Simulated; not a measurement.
# Ag2B5: what a guessed cell relaxes into

Aim: relax a trial structure of Ag2B5 and see where it ends.

Computed with an electronic-structure code (DFT PBE, scalar-relativistic, plane waves, PAW, unless a step's input says otherwise).

1 further run of the same task is left out (it didn't finish).

**1. The system as given**

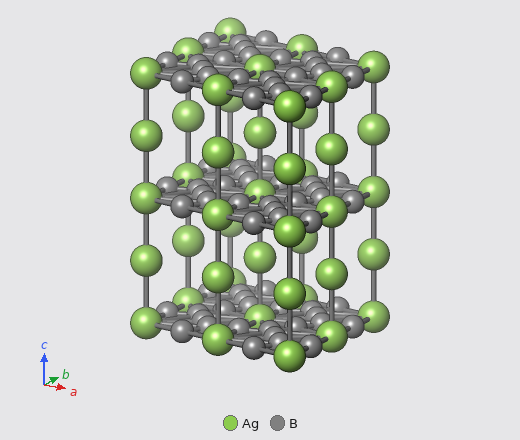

The starting structure, seen slightly off an axis (silver green, boron grey). 2×2×2 cells are drawn. Atoms on the faces are drawn again on the opposite ones.

Coordinates:

```xyz
7
Lattice="4.2060 0.0000 0.0000 -2.1030 3.6425 0.0000 0.0000 0.0000 4.6504" Properties=species:S:1:pos:R:3 pbc="T T T"
Ag    0.0000    0.0000    0.0000
Ag    0.0000    0.0000    2.3252
B     2.1030    0.0000    0.0000
B    -1.0515    1.8213    0.0000
B     1.0515    1.8213    0.0000
B     0.0000    2.4283    0.0000
B     2.1030    1.2142    0.0000
```

A structure generator made this guess: random cell by space group and Wyckoff sites (P6/mmm, No. 191). Its size is a rough estimate.

**2. Probe: one point on a coarse mesh**

input.yaml reads:

```yaml
crystal:
  lattice:
    - [4.2060251, 0.0, 0.0]
    - [-2.10301255, 3.64252459, 0.0]
    - [0.0, 0.0, 4.65039782]
  atoms:
    - { symbol: Ag, position: [0.0, 0.0, 0.0] }
    - { symbol: Ag, position: [0.0, 0.0, 0.5] }
    - { symbol: B, position: [0.5, 0.0, 0.0] }
    - { symbol: B, position: [0.0, 0.5, 0.0] }
    - { symbol: B, position: [0.5, 0.5, 0.0] }
    - { symbol: B, position: [0.33333333, 0.66666667, 0.0] }
    - { symbol: B, position: [0.66666667, 0.33333333, 0.0] }
basis:
  ecutwfc: 420
kpoints:
  mp_grid: { grid: [6, 6, 4] }
hamiltonian:
  xc: pbe
scf:
  occupations: { method: gaussian, width: 0.1 }
  lower_state_search: "off"
output:
  forces: true
  stress: true
  eigenvalues: true
```

Command:

```bash
$ dft run input.yaml --threads 1 --pin off --max-ram 2560MiB --backend cpu --events-out ev --progress --plain --runs-dir out
```

Output (excerpt; [...] marks lines left out):

```text
Warning: RAYON_NUM_THREADS=1 ignored (pool sized by the plan → 1); use --threads N
[...]
Pseudopotentials: kind: paw
Pseudopotential: Ag, paw, valence charge 19, recommended cutoff 420 eV (normal), Ag.paw
Pseudopotential: B, paw, valence charge 3, recommended cutoff 420 eV (normal), B.paw
Functional definition: PBE
[...]
Crystal: 7 atoms, lattice volume = 71.247 Å³
Basis set: ecut = 420 eV, 1389 PW (Γ), exchange–correlation on 60×60×64 points (8 copies of the dense FFT grid, shifted against one another)
Bands: 34, of which v1, the nominal top of the filled ones, is band 27 counted from 1 (26 counted from 0)
Symmetry: 24 space group operations
Space group: P6/mmm (ITA 191), of the structure as read, at distance tolerance 4.1e-5 Å
[...]
E sigma→0 (E₀):  -15930.652247 eV
Entropy (-TS):   -0.016906 eV (-2.415 meV/atom)
Fermi energy:    13.079418 eV
[...]
--- Forces (eV/Å), atoms counted from 1 ---
  atom   1  Ag    -0.00000000     0.00000000     0.00000000
  atom   2  Ag    -0.00000000     0.00000000     0.00000000
  atom   3  B      0.00000000    -0.00000000     0.00000000
  atom   4  B      0.00000000    -0.00000000     0.00000000
  atom   5  B      0.00000000     0.00000000     0.00000000
  atom   6  B     -0.00000000     0.00000000     0.00000000
  atom   7  B      0.00000000     0.00000000     0.00000000
[...]
--- Stress (GPa, compression-positive) ---
      207.349967       0.000000      -0.000000
       -0.000000     207.349967      -0.000000
       -0.000000      -0.000000      44.190485
  P = ⅓ Tr σ = 152.9635 GPa (1529.635 kbar)
--- Band table (eV; the first three rows and the last of 21) ---
[...]
```

Wall time 5.1 s (1 thread of Intel Xeon Platinum 8259CL at 2.50GHz (Skylake/Cascade Lake), shared host); peak memory 0.4 GiB.

Read-out: pressure 153.0 GPa, largest force 0.00 eV/Å, gap on this mesh none (metal). A cheap, loose relaxation comes first.

(Continued in part 2 of 3.)
